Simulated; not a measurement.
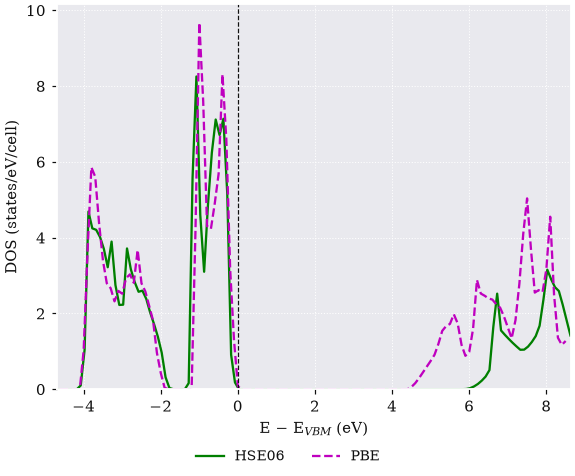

Total densities of states of Li₃BrO, space group Pm-3m (No. 221), 5 atoms in the cell, by two methods on the same cell. Each is counted from its own valence-band top.

**What changes from one method to the other?**

HSE06 gives a gap of 5.85 eV and PBE gives a gap of 4.40 eV.

The meshes differ, so part of the difference in shape comes from the coarser one.

Settings. HSE06: DFT HSE06, scalar-relativistic, plane waves, PAW, no spin polarisation, 4×4×4 k mesh, 420 eV cutoff. PBE: DFT PBE, scalar-relativistic, plane waves, PAW, no spin polarisation, 6×6×6 k mesh, 420 eV cutoff, Gaussian smearing of 0.02 eV.

Run times: of two timed runs behind this, the shorter needed 78 s of wall time and the longer 6.3 min, on one thread of Intel Xeon at 2.5 GHz (Skylake/Cascade Lake). Shared hosts; development build.
